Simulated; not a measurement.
**Geometry relaxation, with input and output: AlNH2Cl (charge +1)**

System: AlNH2Cl, charge +1.
Method: wB97X-V/def2-SVP, RKS.

The geometry comes from this level: PBE0-D4/def2-TZVP. Figures and captions count atoms from 1; the log counts them from 0 in places.

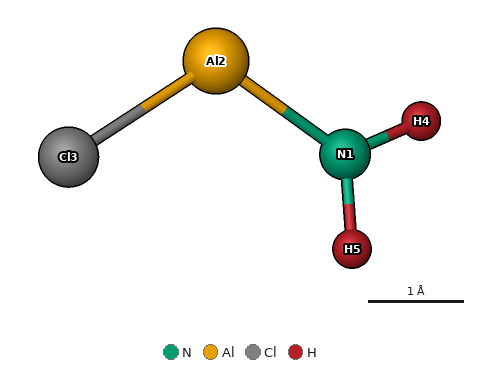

The starting structure (ball-and-stick view, seen at a tilt; atoms are numbered from 1 in the order of the input). Sticks mark near contacts.

The input:
```yaml
crystal:
  periodic: [false, false, false]
  atoms:
    - {symbol: N, position_ang: [-0.549400, 0.461700, -0.232000]}
    - {symbol: Al, position_ang: [0.402600, -0.291600, 1.049100]}
    - {symbol: Cl, position_ang: [1.907000, -1.649700, 0.440800]}
    - {symbol: H, position_ang: [-1.293600, 1.123300, -0.083500]}
    - {symbol: H, position_ang: [-0.416600, 0.282700, -1.215900]}
basis:
  gaussian:
    orbitals: def2-SVP
total_charge: 1
hamiltonian:
  xc: {name: wB97X-V}
relax: {}
```

Command:
```bash
dft run run.yaml --threads 1 --pin off --max-ram 3480MiB --events-out events.jsonl --progress --plain --runs-dir runs
```

What the program printed:
```
The last accepted step is kept in runs//last_step.txt (removed where the run ends without a failure and the disk answers)
Functional definition: wB97X-V
  name "wB97X-V"
  parameter omega = 0.3/bohr
  parameter cx = 0.167
  parameter cx1 = 0.603
  parameter cx2 = 1.194
  parameter css0 = 0.556
  parameter css1 = -0.257
  parameter cos0 = 1.219
  parameter cos1 = -1.850
  parameter b = 6.0
  parameter c = 0.01
  exchange = spin_sum(e_x_unif_sr(omega)*poly(b97_u_x, 1 - cx, cx1, cx2)) + cx*exact_x_sr(omega) + exact_x_lr(omega)
  correlation = spin_sum(e_c_pw_same_spin*poly(b97_u_same, css0, css1))
      + integral(e_c_pw_opposite_spin*poly(b97_u_opposite, cos0, cos1)) + vv10(b, c)
607 factors; integrals over basis functions are off by at most 3.0e-4 eV
189 factors; integrals over basis functions are off by at most 7.6e-7 eV
mean field evaluation 1: about -20615.0959 eV, gradient 6.7e1 eV
mean field evaluation 2: about -20611.6259 eV, gradient 7.5e1 eV
mean field evaluation 4: about -20624.8643 eV, gradient 2.3e0 eV
mean field evaluation 8: about -20624.8877 eV, gradient 1.3e-1 eV
mean field evaluation 16: about -20624.8880 eV, gradient 7.0e-5 eV
mean field -20624.88801135 eV, -757.9506543660 hartree, gradient 7.0e-5 eV, S^2 0.000000; 0 other end points of the search recorded, 0 dependent functions left out
the calculation of the forces begins
reference -20624.88800984 eV, -757.9506543103 hartree; 19, 19 occupied and 41, 41 virtual orbitals, 607 factors
relax step   1: F+E_penalty+E_count = -20624.88801135 eV  Δ(F+E_penalty+E_count) = +0.000e0 eV  max|allowed force component| = 3.071e0 eV/Å  Δτ_max = 0.0000 Å  (31 SCF iters, accepted)
these checks for a lower state are left out or cut short: starts, cluster_reference, orbital_swaps, neighbouring_geometries, increment
607 factors; integrals over basis functions are off by at most 3.2e-4 eV
189 factors; integrals over basis functions are off by at most 8.4e-7 eV
mean field -20625.42690149 eV, -757.9704582131 hartree, gradient 9.4e-6 eV, S^2 0.000000; 0 other end points of the search recorded, 0 dependent functions left out
the calculation of the forces begins
reference -20625.42689996 eV, -757.9704581571 hartree; 19, 19 occupied and 41, 41 virtual orbitals, 607 factors
relax step   2: F+E_penalty+E_count = -20625.42690149 eV  Δ(F+E_penalty+E_count) = -5.389e-1 eV  max|allowed force component| = 1.889e0 eV/Å  Δτ_max = 0.1947 Å  (34 SCF iters, accepted)
these checks for a lower state are left out or cut short: starts, cluster_reference, orbital_swaps, neighbouring_geometries, increment
607 factors; integrals over basis functions are off by at most 3.3e-4 eV
189 factors; integrals over basis functions are off by at most 8.3e-7 eV
mean field evaluation 32: about -20625.7232 eV, gradient 6.7e-6 eV
mean field -20625.72319202 eV, -757.9813466894 hartree, gradient 6.7e-6 eV, S^2 0.000000; 0 other end points of the search recorded, 0 dependent functions left out
the calculation of the forces begins
reference -20625.72319050 eV, -757.9813466334 hartree; 19, 19 occupied and 41, 41 virtual orbitals, 607 factors
relax step   3: F+E_penalty+E_count = -20625.72319202 eV  Δ(F+E_penalty+E_count) = -2.963e-1 eV  max|allowed force component| = 8.325e-1 eV/Å  Δτ_max = 0.1982 Å  (32 SCF iters, accepted)
these checks for a lower state are left out or cut short: starts, cluster_reference, orbital_swaps, neighbouring_geometries, increment
607 factors; integrals over basis functions are off by at most 3.5e-4 eV
189 factors; integrals over basis functions are off by at most 7.8e-7 eV
mean field -20625.85352580 eV, -757.9861363675 hartree, gradient 7.0e-6 eV, S^2 0.000000; 0 other end points of the search recorded, 0 dependent functions left out
the calculation of the forces begins
reference -20625.85352427 eV, -757.9861363113 hartree; 19, 19 occupied and 41, 41 virtual orbitals, 607 factors
relax step   4: F+E_penalty+E_count = -20625.85352580 eV  Δ(F+E_penalty+E_count) = -1.303e-1 eV  max|allowed force component| = 5.604e-1 eV/Å  Δτ_max = 0.1948 Å  (32 SCF iters, accepted)
these checks for a lower state are left out or cut short: starts, cluster_reference, orbital_swaps, neighbouring_geometries, increment
607 factors; integrals over basis functions are off by at most 3.6e-4 eV
189 factors; integrals over basis functions are off by at most 7.4e-7 eV
mean field -20625.93594633 eV, -757.9891652661 hartree, gradient 1.9e-5 eV, S^2 0.000000; 0 other end points of the search recorded, 0 dependent functions left out
the calculation of the forces begins
reference -20625.93594480 eV, -757.9891652098 hartree; 19, 19 occupied and 41, 41 virtual orbitals, 607 factors
relax step   5: F+E_penalty+E_count = -20625.93594633 eV  Δ(F+E_penalty+E_count) = -8.242e-2 eV  max|allowed force component| = 5.233e-1 eV/Å  Δτ_max = 0.2000 Å  (30 SCF iters, accepted)
these checks for a lower state are left out or cut short: starts, cluster_reference, orbital_swaps, neighbouring_geometries, increment
607 factors; integrals over basis functions are off by at most 3.6e-4 eV
189 factors; integrals over basis functions are off by at most 7.3e-7 eV
mean field -20625.94338671 eV, -757.9894386949 hartree, gradient 4.3e-5 eV, S^2 0.000000; 0 other end points of the search recorded, 0 dependent functions left out
the calculation of the forces begins
reference -20625.94338517 eV, -757.9894386385 hartree; 19, 19 occupied and 41, 41 virtual orbitals, 607 factors
relax step   6: F+E_penalty+E_count = -20625.94338671 eV  Δ(F+E_penalty+E_count) = -7.440e-3 eV  max|allowed force component| = 7.880e-2 eV/Å  Δτ_max = 0.0411 Å  (28 SCF iters, accepted)
these checks for a lower state are left out or cut short: starts, cluster_reference, orbital_swaps, neighbouring_geometries, increment
607 factors; integrals over basis functions are off by at most 3.5e-4 eV
189 factors; integrals over basis functions are off by at most 7.3e-7 eV
mean field -20625.94409521 eV, -757.9894647320 hartree, gradient 3.7e-5 eV, S^2 0.000000; 0 other end points of the search recorded, 0 dependent functions left out
the calculation of the forces begins
reference -20625.94409368 eV, -757.9894646756 hartree; 19, 19 occupied and 41, 41 virtual orbitals, 607 factors
relax step   7: F+E_penalty+E_count = -20625.94409521 eV  Δ(F+E_penalty+E_count) = -7.085e-4 eV  max|allowed force component| = 1.843e-2 eV/Å  Δτ_max = 0.0105 Å  (30 SCF iters, accepted)
these checks for a lower state are left out or cut short: starts, cluster_reference, orbital_swaps, neighbouring_geometries, increment
607 factors; integrals over basis functions are off by at most 3.5e-4 eV
189 factors; integrals over basis functions are off by at most 7.3e-7 eV
mean field -20625.94411001 eV, -757.9894652760 hartree, gradient 2.1e-5 eV, S^2 0.000000; 0 other end points of the search recorded, 0 dependent functions left out
the calculation of the forces begins
reference -20625.94410848 eV, -757.9894652196 hartree; 19, 19 occupied and 41, 41 virtual orbitals, 607 factors
relax step   8: F+E_penalty+E_count = -20625.94411001 eV  Δ(F+E_penalty+E_count) = -1.480e-5 eV  max|allowed force component| = 1.405e-3 eV/Å  Δτ_max = 0.0010 Å  (22 SCF iters, accepted)
607 factors; integrals over basis functions are off by at most 3.5e-4 eV
189 factors; integrals over basis functions are off by at most 7.3e-7 eV
mean field evaluation 64: about -20616.2379 eV, gradient 6.6e1 eV
```

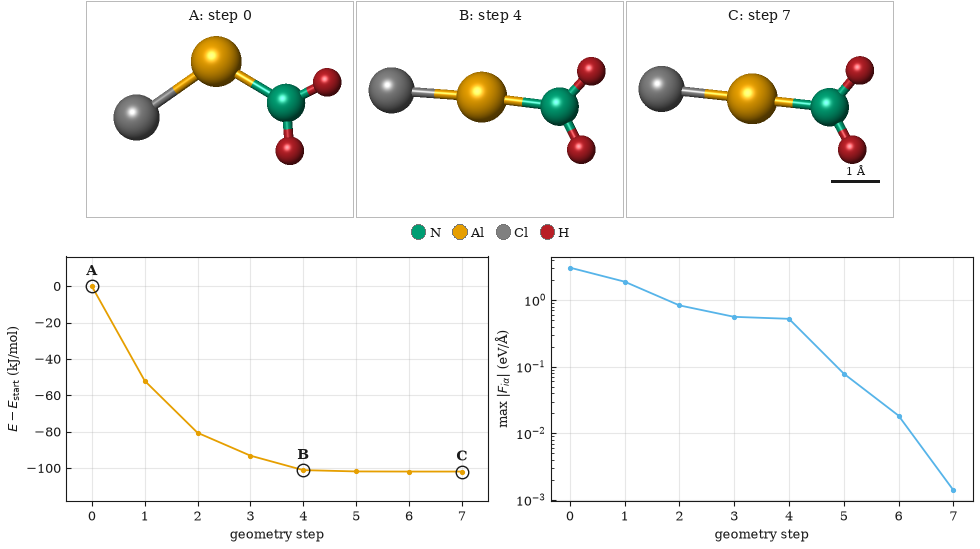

Frames of the relaxation (ball-and-stick view, seen at a tilt) above the curves, on which the letters mark them (the first geometry is step 0 here and step 1 in the log).

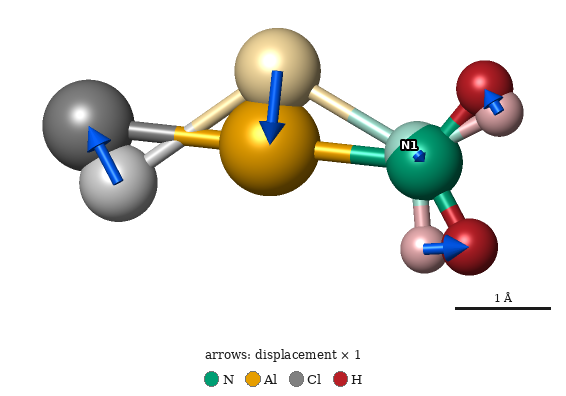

Start (faint) and end (solid) with the displacements as blue arrows, at true length (ball-and-stick view, seen at a tilt). The two geometries are laid on each other by the best rigid fit. Al2 moves most after the best rigid fit: 0.79 Å. Largest moves by element: Al 0.79 Å, Cl 0.68 Å, H 0.50 Å, N 0.12 Å. Among the contacts that change: Al2–Cl3 2.116 → 2.010 Å, N1–Al2 1.765 → 1.714 Å, N1–H4 1.007 → 1.021 Å. Among the angles that change: N1–Al2–Cl3 116.7° → 180.0°. After 7 geometry steps the energy has fallen by 101.9 kJ/mol. Largest force component: 3.1 eV/Å at the start, 0.0014 eV/Å at the end. (Atoms are counted from 1 in the order of the input.)

```
mean field -20625.94411001 eV, -757.9894652760 hartree, gradient 2.1e-5 eV, S^2 0.000000; 1 other end points of the search recorded, 0 dependent functions left out
the calculation of the forces begins
reference -20625.94410848 eV, -757.9894652196 hartree; 19, 19 occupied and 41, 41 virtual orbitals, 607 factors
Total energy: -20625.94410848 eV, -757.9894652196 hartree
Atom 0 at    -0.593139     0.493290    -0.335944 Å, force     0.001405    -0.001177     0.000970 eV/Å
Atom 1 at     0.617220    -0.526275     0.321543 Å, force    -0.000378     0.000483    -0.000268 eV/Å
Atom 2 at     2.036707    -1.721773     1.092649 Å, force    -0.000410     0.000257    -0.000217 eV/Å
Atom 3 at    -1.222818     1.080394     0.212320 Å, force    -0.000570     0.000508     0.000696 eV/Å
Atom 4 at    -0.787969     0.600765    -1.332068 Å, force    -0.000047    -0.000071    -0.001182 eV/Å
Dipole moment:    -0.593972     0.500208    -0.322664 e Å
```

Trajectory as extended XYZ (Å, eV, eV/Å), 8 frames, from step=1 to step=8:
```
5
Properties=species:S:1:pos:R:3:forces:R:3 step=1 energy=-20624.88801
N    -0.5494    0.4617   -0.2320    0.0940   0.0678   2.3674
Al    0.4026   -0.2916    1.0491    0.9176  -1.0002  -3.0712
Cl    1.9070   -1.6497    0.4408   -0.9047   0.8736   1.2583
H    -1.2936    1.1233   -0.0835   -0.4588   0.3982  -0.0675
H    -0.4166    0.2827   -1.2159    0.3519  -0.3394  -0.4870
5
Properties=species:S:1:pos:R:3:forces:R:3 step=2 energy=-20625.42690
N    -0.5867    0.4941   -0.2362    0.2772  -0.1589   1.3261
Al    0.4633   -0.3559    0.8757    0.1930  -0.2896  -1.8894
Cl    1.9823   -1.7059    0.5947   -0.4327   0.4223   0.6719
H    -1.3292    1.1575   -0.0373   -0.1073   0.0918  -0.0392
H    -0.4797    0.3366   -1.2384    0.0697  -0.0655  -0.0694
5
Properties=species:S:1:pos:R:3:forces:R:3 step=3 energy=-20625.72319
N    -0.6108    0.5152   -0.2357    0.2446  -0.1902   0.3824
Al    0.5135   -0.4116    0.6922   -0.1238   0.0555  -0.8325
Cl    2.0303   -1.7388    0.7392   -0.0357   0.0541   0.3567
H    -1.3464    1.1759    0.0139    0.0722  -0.0644  -0.0184
H    -0.5365    0.3856   -1.2510   -0.1573   0.1450   0.1117
5
Properties=species:S:1:pos:R:3:forces:R:3 step=4 energy=-20625.85353
N    -0.6232    0.5251   -0.2517    0.2354  -0.2217  -0.2418
Al    0.5584   -0.4627    0.5097    0.4201  -0.3716  -0.0497
Cl    2.0784   -1.7707    0.9007   -0.5604   0.4919   0.0077
H    -1.3388    1.1734    0.0784    0.1051  -0.0879   0.0665
H    -0.6247    0.4613   -1.2786   -0.2002   0.1893   0.2172
5
Properties=species:S:1:pos:R:3:forces:R:3 step=5 energy=-20625.93595
N    -0.5928    0.4947   -0.3235    0.0381  -0.0356   0.0132
Al    0.6178   -0.5242    0.3583   -0.5233   0.4390  -0.3232
Cl    2.0410   -1.7278    1.0634    0.2927  -0.2454   0.1768
H    -1.2437    1.0964    0.1872    0.1133  -0.0950   0.0487
H    -0.7723    0.5874   -1.3269    0.0793  -0.0629   0.0845
5
Properties=species:S:1:pos:R:3:forces:R:3 step=6 energy=-20625.94339
N    -0.5993    0.4846   -0.3337   -0.0401   0.0788  -0.0591
Al    0.6165   -0.5304    0.3177    0.0638  -0.0559   0.0590
Cl    2.0409   -1.7210    1.0959   -0.0570   0.0434  -0.0364
H    -1.2212    1.0860    0.2084    0.0161  -0.0312   0.0395
H    -0.7870    0.6073   -1.3298    0.0172  -0.0351  -0.0031
5
Properties=species:S:1:pos:R:3:forces:R:3 step=7 energy=-20625.94409
N    -0.5933    0.4930   -0.3359    0.0153  -0.0115   0.0065
Al    0.6174   -0.5267    0.3214   -0.0053   0.0048  -0.0021
Cl    2.0371   -1.7219    1.0930   -0.0030   0.0022  -0.0019
H    -1.2227    1.0805    0.2116   -0.0084   0.0077   0.0159
H    -0.7884    0.6014   -1.3315    0.0015  -0.0032  -0.0184
5
Properties=species:S:1:pos:R:3:forces:R:3 step=8 energy=-20625.94411
N    -0.5931    0.4933   -0.3359    0.0014  -0.0012   0.0010
Al    0.6172   -0.5263    0.3215   -0.0004   0.0005  -0.0003
Cl    2.0367   -1.7218    1.0926   -0.0004   0.0003  -0.0002
H    -1.2228    1.0804    0.2123   -0.0006   0.0005   0.0007
H    -0.7880    0.6008   -1.3321    0.0000  -0.0001  -0.0012
```

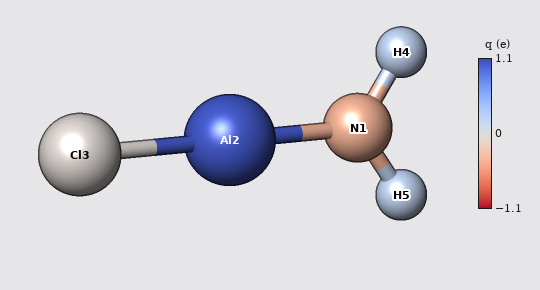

Mulliken charges, as the colour of each atom (ball-and-stick view, seen at a tilt; atoms are numbered from 1 in the order of the input). By element: N −0.38, Al +1.01, Cl −0.04 and H +0.20 e.

Summary:

```json
{"quantity": "outcome", "value": "converged"}
{"quantity": "total energy", "value": "−757.989465 hartree"}
{"quantity": "basis functions", "value": "60"}
{"quantity": "largest force", "value": "0.002 eV/Å"}
{"quantity": "SCF solution under orbital rotations", "value": "stable"}
{"quantity": "hardware", "value": "1 thread of AMD EPYC (Zen 3), 32 GiB of memory available, shared host"}
{"quantity": "wall time", "value": "59 s"}
{"quantity": "peak memory", "value": "0.17 GiB"}
```
